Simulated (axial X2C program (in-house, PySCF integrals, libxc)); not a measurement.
## Relativistic diatomic calculation, with input and output: RaCd⁻

- system: RaCd⁻, single determinant with Ω = 3/2.
- method: PBE0, two-component X2C with atomic mean-field Coulomb and Gaunt terms, Ra dyall-av2z, Cd dyall-av2z (cores contracted) (axial X2C program (in-house, PySCF integrals, libxc))

## Input
```
{"zs": [88, 48], "q": -1, "bas": ["dyall-av2z", "dyall-av2z"], "levels": ["PBE0", "HF", "BLYP", "BHandHLYP"], "cc": false, "r0": 3.37, "npts": 10, "nst": 2, "ntry": 6}
```

The line is the task of a batch: nuclear charges, charge, bases, the levels to run, a first guess of the distance and further settings. This report covers PBE0 with spin-orbit coupling. The log is that of the reference distance 3.858 Å.

Hardware: 1 thread of Arm Neoverse N1, 54 GiB of memory available, shared host.

The run was one of a batch that the task file lists, launched with:
```bash
python <driver script> task.json out
```

## Log
```
two-component X2C + atomic mean field  PBE0
basis functions 249  fitting functions 1420  grid points 5810
iter        total energy     max residual
   1     -30590.634759224     6.44e-01
   2     -30590.666495818     9.33e-04
   3     -30590.666520624     1.48e-03
   4     -30590.666530943     4.66e-04
   5     -30590.666532436     1.68e-04
   6     -30590.666532976     1.02e-04
   7     -30590.666533453     7.78e-05
   8     -30590.666533953     4.75e-05
   9     -30590.666534147     3.63e-05
  10     -30590.666534239     4.06e-05
  11     -30590.666534277     1.76e-05
  12     -30590.666534293     1.01e-05
  13     -30590.666534299     1.10e-05
converged
one-electron -42858.65549891  Coulomb 12321.18893160  exact exchange -148.58835237  xc functional -454.92482060  nuclear repulsion 579.37909252  atomic mean-field constant -29.06588653
```

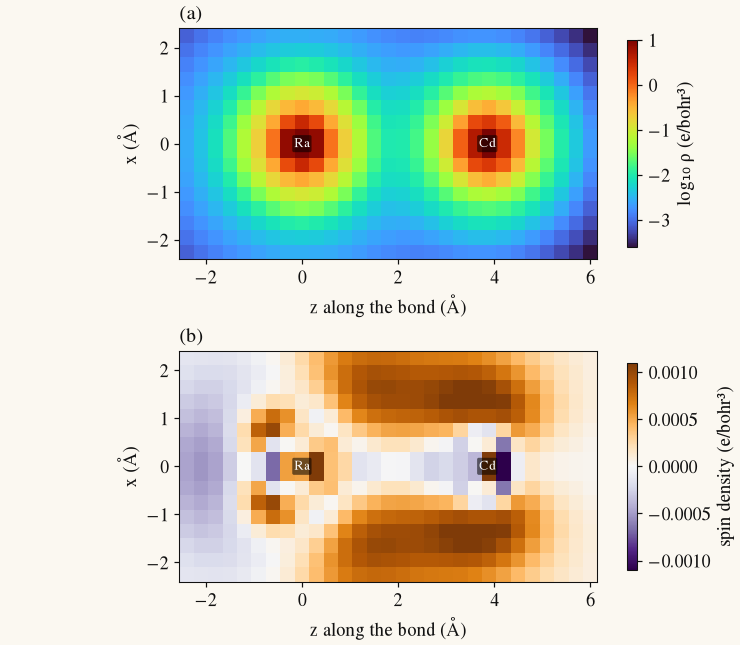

**Figure 1.** (a) electron density on a logarithmic scale; (b) spin density, in a plane that holds the axis, at 3.86 Å, on points 0.3 Å apart (one half computed, the other mirrored); the structure near the nuclei is finer than these points.

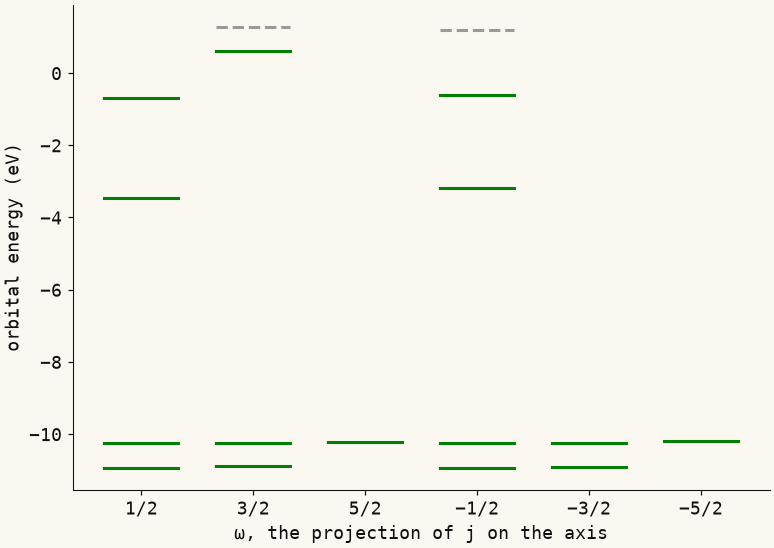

**Figure 2.** Orbital energies near the frontier at 3.86 Å, filled (solid) and empty (dashed). The highest filled spinor (3/2; 50 % Cd p, 33 % Ra p) lies at 0.62 eV, the lowest empty one (−1/2; 88 % Ra p, 11 % Cd p) at 1.20 eV. A filled level above zero is held only by the finite basis .

## Outcome

- outcome: not converged in a step after the SCF shown
- wall time: 25 s
- peak memory: 0.63 GiB

## What went wrong

The SCF whose log is shown converged, but a later step did not. The run therefore gave no full result.
